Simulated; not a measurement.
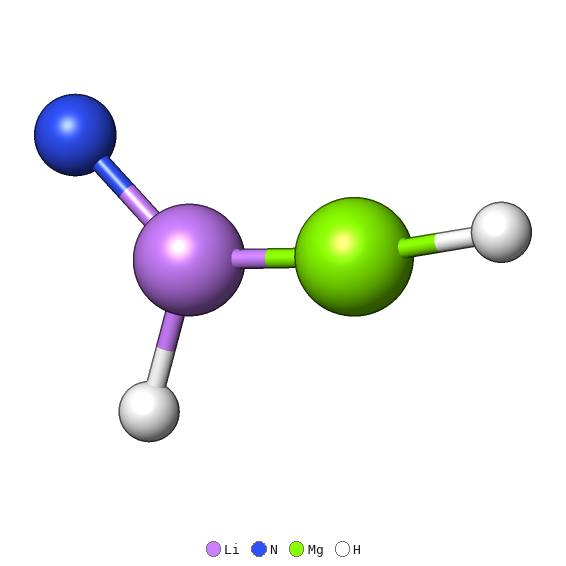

The picture shows the input geometry.

Input:

```yaml
crystal:
  periodic: [false, false, false]
  atoms:
    - {symbol: Li, position_ang: [-0.645928, -0.447991, -0.062667]}
    - {symbol: N, position_ang: [-2.209644, -0.117413, 0.627592]}
    - {symbol: Mg, position_ang: [1.015498, 0.455908, -0.049323]}
    - {symbol: H, position_ang: [-0.556252, -1.799751, -0.895016]}
    - {symbol: H, position_ang: [2.428464, 1.424960, 0.081214]}
basis:
  gaussian: {orbitals: def2-SVP}
hamiltonian: {xc: pbe, dispersion: d4}
relax: {f_tol: 0.03, max_steps: 250}
```

It was started with:

```sh
dft run in.yaml --threads 2 --pin off --events-out ev --progress --plain --max-ram 4352MiB
```

Result (its end):

```
603 factors; their error is unknown
mean field -7162.31366446 eV, -263.2101723783 hartree, gradient 1.7e-5 eV, S^2 0.000000; 1 other end points of the search recorded, 0 dependent functions left out
the calculation of the forces begins
reference -7162.31372149 eV, -263.2101744741 hartree; 12, 12 occupied and 39, 39 virtual orbitals, 603 factors
Total energy: -7162.37810650 eV, -263.2125405797 hartree
Atom 0 at    -2.231740    -0.455667    -0.583392 Å, force     0.005285     0.003268     0.001528 eV/Å
Atom 1 at    -0.558395    -0.663247    -0.117681 Å, force     0.006886    -0.000001    -0.000061 eV/Å
Atom 2 at     0.932073     0.527497     0.085359 Å, force    -0.008899    -0.011268    -0.000742 eV/Å
Atom 3 at    -0.261891    -1.633251     0.102306 Å, force    -0.004163     0.001137    -0.000306 eV/Å
Atom 4 at     2.152091     1.740381     0.215207 Å, force     0.000891     0.006864    -0.000418 eV/Å
Dipole moment:    -1.141984    -0.205549    -0.264959 e Å
```

Timing: the run behind this (5 atoms in its input) took 25 s on 2 threads of Arm Neoverse V1. The host was shared, and the program was a development build.
